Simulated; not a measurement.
**Molecular dynamics, with input and output: Si2PNH6 (part 4 of 5)**

Si2PNH6; RKS r2SCAN/def2-SVP. It belongs to a series of runs on one base structure; here: dynamics from the highest image of the converged band.

Geometry of the input (Å):
```
Si -1.2643  1.3283  -0.6093
N  0.1916  0.3129  0.0077
Si 0.2622  -1.2490  0.8272
P  1.6205  -0.6769  -0.8208
H  -2.2919  0.4035  -1.2164
H  -0.2214  1.3436  0.6840
H  -0.6871  2.0858  -1.7696
H  -0.8350  -2.2150  0.5655
H  0.6822  -1.1860  2.2509
H  2.6264  -0.1986  0.0841
```

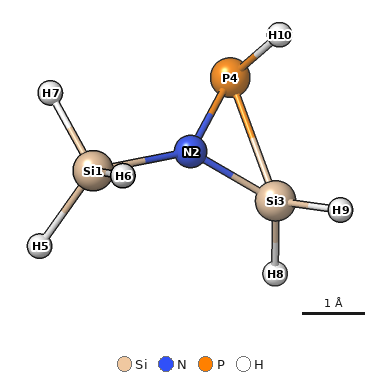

**Figure 1.** The geometry at step 115 of the log (ball-and-stick view, seen at a tilt; atoms are numbered from 1 in the order of the input).

### Trajectory as extended XYZ, continued
```
10
Properties=species:S:1:pos:R:3:forces:R:3 step=79 time_fs=39.5 energy=-26617.69801 temperature=1204.7
Si   -1.1251    1.3174   -0.4924   -1.8675  -0.9012  -3.7711
N     0.0760    0.1728   -0.1968    1.9492  -0.9270   1.5277
Si    0.2703   -1.2273    0.8182   -0.2940  -0.0852  -0.1641
P     1.5939   -0.6602   -0.8101    0.1924   0.8429  -0.1557
H    -2.2121    0.2833   -0.8269    0.1465   0.1898  -0.1979
H    -2.1842    2.2823   -0.2692   -0.1380   1.3495   2.4045
H    -0.6743    2.1418   -1.6555    0.4803  -0.3196  -0.3165
H    -0.6554   -2.3752    0.6855   -0.1014  -0.0352   0.0042
H     0.6136   -0.8565    2.1764    0.1847  -0.0861   0.8014
H     2.7048   -0.1064   -0.0062   -0.5522  -0.0279  -0.1324
10
Properties=species:S:1:pos:R:3:forces:R:3 step=82 time_fs=41.0 energy=-26617.39647 temperature=917.1
Si   -1.1250    1.3167   -0.4859   -0.0137  -2.8823  -4.7485
N     0.0635    0.1704   -0.1996    2.4742  -1.2519   1.6915
Si    0.2693   -1.2257    0.8195   -0.3092  -0.0610  -0.6376
P     1.5920   -0.6573   -0.8124    0.0994   0.9478  -0.0215
H    -2.1248    0.2033   -0.8799   -0.2140   0.6723  -0.0152
H    -2.0435    2.2806   -0.2967   -2.0684   3.0878   2.9098
H    -0.6356    2.1080   -1.6688    0.4085  -0.3328  -0.2846
H    -0.6389   -2.3817    0.6866   -0.1655  -0.1030   0.0260
H     0.6112   -0.8323    2.1497    0.2839  -0.0153   1.2548
H     2.6837   -0.0902    0.0070   -0.4953  -0.0615  -0.1745
10
Properties=species:S:1:pos:R:3:forces:R:3 step=85 time_fs=42.5 energy=-26617.40285 temperature=923.9
Si   -1.1251    1.3139   -0.4830    0.3117  -3.3001  -5.2208
N     0.0548    0.1661   -0.1997    2.8029  -1.4488   1.7758
Si    0.2681   -1.2242    0.8202   -0.2039  -0.0069  -0.5224
P     1.5900   -0.6538   -0.8148   -0.0555   0.9428   0.0113
H    -2.0422    0.1377   -0.9334   -0.5922   1.1404   0.1608
H    -1.9442    2.3427   -0.2625   -2.1778   3.2402   2.8528
H    -0.5884    2.0670   -1.6880    0.1824  -0.3320  -0.1222
H    -0.6258   -2.3903    0.6882   -0.1867  -0.1144   0.0496
H     0.6146   -0.8086    2.1492    0.2424  -0.0890   1.1467
H     2.6521   -0.0751    0.0166   -0.3233  -0.0322  -0.1316
10
Properties=species:S:1:pos:R:3:forces:R:3 step=88 time_fs=44.0 energy=-26617.77178 temperature=1275.6
Si   -1.1250    1.3087   -0.4841   -0.7906  -1.2415  -4.8798
N     0.0504    0.1595   -0.1970    2.8701  -1.4934   1.7623
Si    0.2668   -1.2226    0.8207   -0.0125   0.0344   0.0874
P     1.5881   -0.6496   -0.8172   -0.2351   0.8420  -0.0424
H    -1.9723    0.0964   -0.9834   -0.9574   1.4299   0.2941
H    -1.8888    2.4704   -0.1682   -0.5978   1.0059   2.0200
H    -0.5374    2.0189   -1.7097   -0.1305  -0.2742   0.1254
H    -0.6167   -2.4012    0.6909   -0.1596  -0.0615   0.0726
H     0.6232   -0.7870    2.1725    0.0850  -0.2901   0.5802
H     2.6136   -0.0607    0.0235   -0.0715   0.0486  -0.0198
10
Properties=species:S:1:pos:R:3:forces:R:3 step=90 time_fs=45.0 energy=-26617.90029 temperature=1399.8
Si   -1.1252    1.3046   -0.4870   -1.2418   0.2657  -4.3488
N     0.0499    0.1539   -0.1938    2.7390  -1.4039   1.6869
Si    0.2658   -1.2216    0.8209    0.1205   0.0002   0.5942
P     1.5867   -0.6464   -0.8188   -0.3398   0.7413  -0.1039
H    -1.9366    0.0856   -1.0134   -1.1690   1.4778   0.3473
H    -1.8614    2.5709   -0.0800    0.2692  -0.5748   1.2627
H    -0.5045    1.9835   -1.7230   -0.3292  -0.1840   0.2770
H    -0.6126   -2.4093    0.6936   -0.1215   0.0004   0.0851
H     0.6301   -0.7758    2.1959   -0.0365  -0.4373   0.1286
H     2.5868   -0.0506    0.0277    0.1091   0.1145   0.0709
10
Properties=species:S:1:pos:R:3:forces:R:3 step=93 time_fs=46.5 energy=-26617.83376 temperature=1337.7
Si   -1.1262    1.2987   -0.4940   -1.1023   1.6265  -3.4387
N     0.0527    0.1436   -0.1867    2.2702  -1.0551   1.4615
Si    0.2646   -1.2200    0.8218    0.2868  -0.1928   1.2885
P     1.5844   -0.6413   -0.8213   -0.4153   0.5857  -0.1783
H    -1.9047    0.0956   -1.0521   -1.4221   1.3390   0.3721
H    -1.8145    2.7085    0.0730    0.8284  -2.0238   0.2544
H    -0.4615    1.9276   -1.7377   -0.5419   0.0257   0.4057
H    -0.6084   -2.4213    0.6991   -0.0543   0.1062   0.0952
H     0.6395   -0.7672    2.2320   -0.1830  -0.6016  -0.4358
H     2.5490   -0.0333    0.0355    0.3335   0.1901   0.1754
10
Properties=species:S:1:pos:R:3:forces:R:3 step=96 time_fs=48.0 energy=-26617.68715 temperature=1197.3
Si   -1.1282    1.2940   -0.5036   -0.4201   2.1133  -2.4933
N     0.0590    0.1318   -0.1774    1.5225  -0.4674   1.1065
Si    0.2635   -1.2186    0.8236    0.4080  -0.5415   1.7948
P     1.5819   -0.6358   -0.8238   -0.3377   0.4795  -0.1627
H    -1.9032    0.1342   -1.0829   -1.6042   1.0147   0.3420
H    -1.7506    2.8040    0.2319    0.8709  -2.6048  -0.4760
H    -0.4300    1.8722   -1.7439   -0.6174   0.2904   0.3773
H    -0.6055   -2.4309    0.7066    0.0005   0.1917   0.0907
H     0.6451   -0.7713    2.2592   -0.2568  -0.6641  -0.7540
H     2.5181   -0.0119    0.0469    0.4345   0.1881   0.1746
10
Properties=species:S:1:pos:R:3:forces:R:3 step=99 time_fs=49.5 energy=-26617.64379 temperature=1155.7
Si   -1.1304    1.2910   -0.5152    0.3798   2.1366  -1.5008
N     0.0676    0.1192   -0.1664    0.5991   0.2802   0.6509
Si    0.2627   -1.2176    0.8269    0.4960  -0.9870   2.0753
P     1.5791   -0.6299   -0.8265   -0.1097   0.4464  -0.0303
H    -1.9362    0.1945   -1.1064   -1.6985   0.6389   0.2948
H    -1.6682    2.8440    0.3809    0.7263  -2.7713  -0.9998
H    -0.4116    1.8232   -1.7422   -0.5607   0.5642   0.1971
H    -0.6025   -2.4366    0.7161    0.0221   0.2260   0.0681
H     0.6453   -0.7897    2.2706   -0.2513  -0.6244  -0.7997
H     2.4964    0.0133    0.0619    0.3969   0.0904   0.0446
10
Properties=species:S:1:pos:R:3:forces:R:3 step=101 time_fs=50.5 energy=-26617.70368 temperature=1213.6
Si   -1.1317    1.2898   -0.5236    0.8352   1.9762  -0.8390
N     0.0740    0.1110   -0.1585   -0.0494   0.8106   0.3150
Si    0.2624   -1.2174    0.8299    0.5383  -1.3021   2.1203
P     1.5772   -0.6258   -0.8284    0.0888   0.4501   0.1015
H    -1.9784    0.2428   -1.1185   -1.6699   0.4530   0.2908
H    -1.6043    2.8377    0.4690    0.5937  -2.7730  -1.2781
H    -0.4061    1.7968   -1.7385   -0.4671   0.7291   0.0156
H    -0.6004   -2.4377    0.7232    0.0131   0.2129   0.0425
H     0.6424   -0.8094    2.2686   -0.2038  -0.5464  -0.6782
H     2.4867    0.0313    0.0726    0.3210  -0.0103  -0.0904
10
Properties=species:S:1:pos:R:3:forces:R:3 step=104 time_fs=52.0 energy=-26617.92582 temperature=1428.2
Si   -1.1332    1.2893   -0.5367    1.2408   1.5018   0.0509
N     0.0833    0.0999   -0.1463   -0.9667   1.5599  -0.1940
Si    0.2623   -1.2179    0.8358    0.5702  -1.7494   1.9431
P     1.5744   -0.6194   -0.8310    0.3787   0.4503   0.3066
H    -2.0710    0.3234   -1.1311   -1.3869   0.3824   0.3828
H    -1.4984    2.7787    0.5775    0.3699  -2.6702  -1.6250
H    -0.4058    1.7708   -1.7333   -0.2920   0.9136  -0.2803
H    -0.5970   -2.4356    0.7346   -0.0341   0.1415  -0.0102
H     0.6347   -0.8484    2.2544   -0.0692  -0.3637  -0.2728
H     2.4777    0.0578    0.0865    0.1892  -0.1662  -0.3011
10
Properties=species:S:1:pos:R:3:forces:R:3 step=107 time_fs=53.5 energy=-26618.27007 temperature=1760.6
Si   -1.1337    1.2900   -0.5498    1.2614   0.8448   0.6860
N     0.0911    0.0912   -0.1343   -1.7048   2.1432  -0.6566
Si    0.2627   -1.2197    0.8431    0.5599  -2.0969   1.4809
P     1.5718   -0.6127   -0.8334    0.5834   0.3986   0.4626
H    -2.1930    0.4125   -1.1354   -0.7612   0.5270   0.5815
H    -1.3845    2.6624    0.6511    0.1146  -2.4148  -1.8739
H    -0.4119    1.7643   -1.7339   -0.1550   0.9815  -0.4875
H    -0.5943   -2.4306    0.7458   -0.1091   0.0274  -0.0745
H     0.6256   -0.8952    2.2346    0.1221  -0.1343   0.3363
H     2.4728    0.0809    0.0941    0.0886  -0.2766  -0.4547
10
Properties=species:S:1:pos:R:3:forces:R:3 step=110 time_fs=55.0 energy=-26618.66500 temperature=2141.6
Si   -1.1333    1.2914   -0.5623    1.0545   0.1438   0.9331
N     0.0964    0.0857   -0.1234   -2.1725   2.4517  -1.0280
Si    0.2634   -1.2232    0.8516    0.5336  -2.2561   0.9010
P     1.5697   -0.6057   -0.8355    0.6533   0.2694   0.5350
H    -2.3310    0.5131   -1.1271    0.0784   0.6862   0.7718
H    -1.2682    2.4945    0.6846   -0.1867  -1.8763  -1.8994
H    -0.4216    1.7787   -1.7447   -0.1296   0.9066  -0.4888
H    -0.5940   -2.4250    0.7553   -0.1850  -0.0896  -0.1390
H     0.6191   -0.9449    2.2220    0.3053   0.0729   0.9212
H     2.4699    0.0981    0.0921    0.0487  -0.3086  -0.5070
10
Properties=species:S:1:pos:R:3:forces:R:3 step=112 time_fs=56.0 energy=-26618.90026 temperature=2367.9
Si   -1.1326    1.2923   -0.5703    0.8934  -0.3626   0.7636
N     0.0980    0.0842   -0.1170   -2.3068   2.4623  -1.2154
Si    0.2642   -1.2264    0.8577    0.5368  -2.2260   0.6087
P     1.5685   -0.6009   -0.8368    0.6162   0.1381   0.5320
H    -2.4233    0.5880   -1.1127    0.6345   0.7122   0.8345
H    -1.1925    2.3595    0.6844   -0.4092  -1.2422  -1.6284
H    -0.4296    1.7992   -1.7578   -0.1783   0.7838  -0.3606
H    -0.5960   -2.4222    0.7601   -0.2191  -0.1451  -0.1746
H     0.6181   -0.9775    2.2239    0.3732   0.1608   1.1184
H     2.4687    0.1059    0.0847    0.0594  -0.2814  -0.4781
10
Properties=species:S:1:pos:R:3:forces:R:3 step=115 time_fs=57.5 energy=-26619.04516 temperature=2505.9
Si   -1.1309    1.2935   -0.5819    0.6133  -1.3122  -0.3360
N     0.0976    0.0850   -0.1089   -2.2253   2.1503  -1.4137
Si    0.2656   -1.2327    0.8672    0.6002  -1.9909   0.4823
P     1.5671   -0.5937   -0.8383    0.4432  -0.1199   0.4564
H    -2.5488    0.7131   -1.0760    1.3132   0.5979   0.8012
H    -1.0869    2.1377    0.6572   -0.6924   0.2798  -0.3529
H    -0.4450    1.8435   -1.7832   -0.2980   0.5306  -0.0364
H    -0.6028   -2.4207    0.7640   -0.2238  -0.1661  -0.2071
H     0.6234   -1.0234    2.2463    0.3440   0.2038   0.9521
H     2.4679    0.1128    0.0653    0.1255  -0.1734  -0.3460
10
Properties=species:S:1:pos:R:3:forces:R:3 step=118 time_fs=59.0 energy=-26618.75392 temperature=2226.5
Si   -1.1288    1.2937   -0.5938    0.0774  -2.1651  -2.4131
N     0.0937    0.0891   -0.1030   -1.8230   1.4616  -1.5363
Si    0.2676   -1.2406    0.8772    0.7009  -1.6169   0.6377
P     1.5660   -0.5866   -0.8394    0.1713  -0.4281   0.3205
H    -2.6466    0.8507   -1.0224    1.7289   0.3395   0.6369
H    -0.9958    1.9225    0.6245   -0.7161   2.0811   2.0217
H    -0.4669    1.8993   -1.8093   -0.3886   0.2542   0.3249
H    -0.6143   -2.4225    0.7636   -0.1645  -0.1051  -0.2085
H     0.6358   -1.0650    2.2886    0.1867   0.1878   0.3556
H     2.4700    0.1160    0.0387    0.2271  -0.0091  -0.1394
10
Properties=species:S:1:pos:R:3:forces:R:3 step=121 time_fs=60.5 energy=-26618.32985 temperature=1820.0
Si   -1.1266    1.2922   -0.6075   -0.5483  -1.7457  -3.2347
N     0.0870    0.0954   -0.0995   -1.1952   0.5173  -1.6015
Si    0.2701   -1.2497    0.8875    0.7698  -1.2038   0.7790
P     1.5650   -0.5798   -0.8404   -0.1160  -0.7366   0.1766
H    -2.7075    0.9956   -0.9551    1.8700  -0.0032   0.3855
H    -0.9199    1.7503    0.6336   -0.6421   2.8210   3.3210
H    -0.4969    1.9605   -1.8286   -0.3844   0.0049   0.5981
H    -0.6293   -2.4266    0.7587   -0.0575   0.0106  -0.1815
H     0.6522   -1.1025    2.3384   -0.0061   0.1747  -0.3170
H     2.4769    0.1191    0.0090    0.3097   0.1608   0.0745
10
Properties=species:S:1:pos:R:3:forces:R:3 step=123 time_fs=61.5 energy=-26618.20231 temperature=1694.8
Si   -1.1253    1.2905   -0.6179   -0.6627  -0.7818  -2.0341
N     0.0815    0.1002   -0.0985   -0.7488  -0.1311  -1.6067
Si    0.2720   -1.2563    0.8948    0.7788  -0.9294   0.7574
P     1.5643   -0.5755   -0.8410   -0.2676  -0.9062   0.1112
H    -2.7259    1.0926   -0.9054    1.8166  -0.2524   0.1922
H    -0.8772    1.6683    0.6775   -0.8218   2.6129   2.5324
H    -0.5216    2.0017   -1.8346   -0.3211  -0.1300   0.6896
H    -0.6402   -2.4293    0.7533    0.0236   0.0938  -0.1520
H     0.6634   -1.1254    2.3687   -0.1158   0.1804  -0.6700
H     2.4850    0.1228   -0.0102    0.3188   0.2440   0.1800
10
Properties=species:S:1:pos:R:3:forces:R:3 step=126 time_fs=63.0 energy=-26618.05511 temperature=1551.0
Si   -1.1238    1.2875   -0.6347   -0.3982   0.5887   0.8179
N     0.0723    0.1070   -0.0992   -0.1843  -0.9494  -1.5436
Si    0.2755   -1.2667    0.9062    0.7382  -0.5199   0.5122
P     1.5631   -0.5696   -0.8417   -0.3886  -1.0560   0.0997
H    -2.7215    1.2328   -0.8278    1.5168  -0.6171  -0.0968
H    -0.8288    1.5912    0.7839   -1.2655   2.1365   0.3729
H    -0.5639    2.0610   -1.8314   -0.1521  -0.2667   0.6723
H    -0.6558   -2.4315    0.7425    0.1326   0.1907  -0.0989
H     0.6778   -1.1565    2.4016   -0.2250   0.2083  -0.9767
H     2.5029    0.1329   -0.0356    0.2260   0.2850   0.2412
10
Properties=species:S:1:pos:R:3:forces:R:3 step=129 time_fs=64.5 energy=-26617.78710 temperature=1293.1
Si   -1.1227    1.2849   -0.6509    0.0329   1.3975   2.9703
N     0.0628    0.1124   -0.1022    0.1946  -1.5126  -1.4003
Si    0.2795   -1.2776    0.9179    0.6456  -0.0995   0.0343
P     1.5616   -0.5644   -0.8425   -0.3867  -1.0633   0.1935
H    -2.6849    1.3598   -0.7523    0.9489  -0.9229  -0.3381
H    -0.8073    1.5603    0.8996   -1.4773   1.8160  -1.0995
H    -0.6095    2.1146   -1.8139    0.0801  -0.3100   0.4917
H    -0.6686   -2.4297    0.7295    0.2021   0.2250  -0.0449
H     0.6874   -1.1830    2.4138   -0.2567   0.2488  -1.0004
H     2.5253    0.1489   -0.0561    0.0166   0.2210   0.1934
10
Properties=species:S:1:pos:R:3:forces:R:3 step=132 time_fs=66.0 energy=-26617.49531 temperature=1011.6
Si   -1.1214    1.2834   -0.6649    0.5344   1.7713   4.1894
N     0.0535    0.1155   -0.1073    0.4111  -1.8529  -1.1987
Si    0.2841   -1.2885    0.9297    0.5132   0.3253  -0.6472
P     1.5599   -0.5600   -0.8430   -0.3211  -0.9675   0.3470
H    -2.6283    1.4672   -0.6839    0.1423  -1.1261  -0.4954
H    -0.8172    1.5687    0.9930   -1.3988   1.5413  -1.7544
H    -0.6532    2.1617   -1.7860    0.3442  -0.2644   0.2036
H    -0.6772   -2.4232    0.7156    0.2180   0.1847   0.0006
H     0.6917   -1.2042    2.4050   -0.2055   0.2936  -0.7391
H     2.5481    0.1696   -0.0724   -0.2377   0.0945   0.0942
10
Properties=species:S:1:pos:R:3:forces:R:3 step=134 time_fs=67.0 energy=-26617.33138 temperature=853.3
Si   -1.1204    1.2832   -0.6724    0.8799   1.8721   4.6533
N     0.0477    0.1160   -0.1118    0.4893  -1.9840  -1.0397
Si    0.2873   -1.2957    0.9373    0.4070   0.5979  -1.2047
P     1.5586   -0.5575   -0.8433   -0.2784  -0.8803   0.4531
H    -2.5877    1.5255   -0.6441   -0.4583  -1.1970  -0.5503
H    -0.8406    1.5930    1.0351   -1.2397   1.3451  -1.9509
H    -0.6787    2.1899   -1.7646    0.5155  -0.2031  -0.0057
H    -0.6803   -2.4166    0.7063    0.1988   0.1198   0.0239
H     0.6920   -1.2149    2.3900   -0.1255   0.3239  -0.4106
H     2.5608    0.1847   -0.0820   -0.3885   0.0055   0.0314
10
Properties=species:S:1:pos:R:3:forces:R:3 step=137 time_fs=68.5 energy=-26617.16301 temperature=690.9
Si   -1.1183    1.2840   -0.6807    1.2562   1.9460   4.9903
N     0.0396    0.1142   -0.1199    0.5401  -2.0748  -0.7731
Si    0.2924   -1.3061    0.9478    0.2340   0.9693  -2.1377
P     1.5565   -0.5541   -0.8434   -0.2542  -0.7599   0.5821
H    -2.5367    1.5915   -0.5942   -1.2303  -1.2418  -0.5878
H    -0.8972    1.6531    1.0630   -0.9065   1.0295  -2.0845
H    -0.7071    2.2287   -1.7331    0.7194  -0.1196  -0.2633
H    -0.6815   -2.4048    0.6927    0.1355  -0.0171   0.0495
H     0.6906   -1.2250    2.3613    0.0452   0.3676   0.2506
H     2.5726    0.2072   -0.0960   -0.5394  -0.0991  -0.0261
10
Properties=species:S:1:pos:R:3:forces:R:3 step=140 time_fs=70.0 energy=-26617.13927 temperature=668.3
Si   -1.1153    1.2863   -0.6852    1.2292   2.1046   5.0023
N     0.0324    0.1091   -0.1291    0.5296  -2.0662  -0.4879
Si    0.2977   -1.3157    0.9567    0.0915   1.2779  -2.9694
P     1.5543   -0.5514   -0.8431   -0.2938  -0.6870   0.6461
H    -2.5115    1.6306   -0.5570   -1.5509  -1.3025  -0.6476
H    -0.9733    1.7353    1.0461   -0.5060   0.7053  -2.1022
H    -0.7203    2.2648   -1.7071    0.8091  -0.1189  -0.3715
H    -0.6799   -2.3934    0.6803    0.0554  -0.1679   0.0711
H     0.6902   -1.2272    2.3381    0.2088   0.3993   0.8822
H     2.5729    0.2277   -0.1105   -0.5729  -0.1446  -0.0230
10
Properties=species:S:1:pos:R:3:forces:R:3 step=142 time_fs=71.0 energy=-26617.23037 temperature=756.3
Si   -1.1127    1.2887   -0.6861    0.9450   2.3033   4.8656
N     0.0280    0.1040   -0.1357    0.4868  -2.0089  -0.2974
Si    0.3013   -1.3215    0.9614    0.0526   1.4438  -3.2845
P     1.5526   -0.5498   -0.8426   -0.3523  -0.6752   0.6437
H    -2.5128    1.6413   -0.5399   -1.4476  -1.3842  -0.7342
H    -1.0307    1.7990    1.0098   -0.2175   0.4949  -2.0437
H    -0.7195    2.2874   -1.6940    0.7920  -0.1859  -0.3491
H    -0.6780   -2.3876    0.6728    0.0105  -0.2538   0.0889
H     0.6921   -1.2240    2.3323    0.2580   0.4024   1.0962
H     2.5663    0.2397   -0.1204   -0.5274  -0.1364   0.0145
10
Properties=species:S:1:pos:R:3:forces:R:3 step=145 time_fs=72.5 energy=-26617.51197 temperature=1027.8
Si   -1.1083    1.2939   -0.6842    0.2660   2.6494   4.4421
N     0.0220    0.0937   -0.1460    0.3540  -1.8372  -0.0230
Si    0.3067   -1.3294    0.9663    0.1051   1.6325  -3.2293
P     1.5500   -0.5478   -0.8416   -0.4694  -0.7148   0.5721
H    -2.5396    1.6320   -0.5278   -0.9439  -1.5362  -0.9217
H    -1.1197    1.9028    0.9190    0.2232   0.2143  -1.7884
H    -0.7044    2.3177   -1.6804    0.6634  -0.3678  -0.2255
H    -0.6750   -2.3836    0.6632   -0.0188  -0.3314   0.1278
H     0.6996   -1.2119    2.3428    0.1906   0.3605   0.9292
H     2.5472    0.2554   -0.1348   -0.3703  -0.0693   0.1166
10
Properties=species:S:1:pos:R:3:forces:R:3 step=148 time_fs=74.0 energy=-26617.86762 temperature=1370.8
Si   -1.1037    1.3011   -0.6790   -0.4422   2.8107   3.6830
N     0.0166    0.0806   -0.1563    0.1230  -1.5479   0.2306
Si    0.3122   -1.3360    0.9688    0.2298   1.7430  -2.6861
P     1.5470   -0.5463   -0.8401   -0.5814  -0.8015   0.4398
H    -2.5865    1.5898   -0.5356   -0.2721  -1.6367  -1.0957
H    -1.2039    2.0114    0.7903    0.6181   0.0446  -1.2221
H    -0.6750    2.3399   -1.6716    0.4590  -0.5844  -0.0989
H    -0.6724   -2.3866    0.6565    0.0126  -0.3304   0.1825
H     0.7109   -1.1923    2.3727   -0.0018   0.2610   0.3178
H     2.5203    0.2696   -0.1466   -0.1450   0.0415   0.2492
```

Time and hardware: the r2SCAN/def2-SVP dynamics run behind this (10 atoms in its input) took 12 min of wall time on 2 threads of Arm Neoverse V1, with a peak memory of 0.17 GiB. Launch command: `dft run input.yaml --threads 2 --pin off --max-ram 3072MiB --backend cpu --events-out ev --progress --plain --runs-dir out`. The host was shared, and the program was a development build.
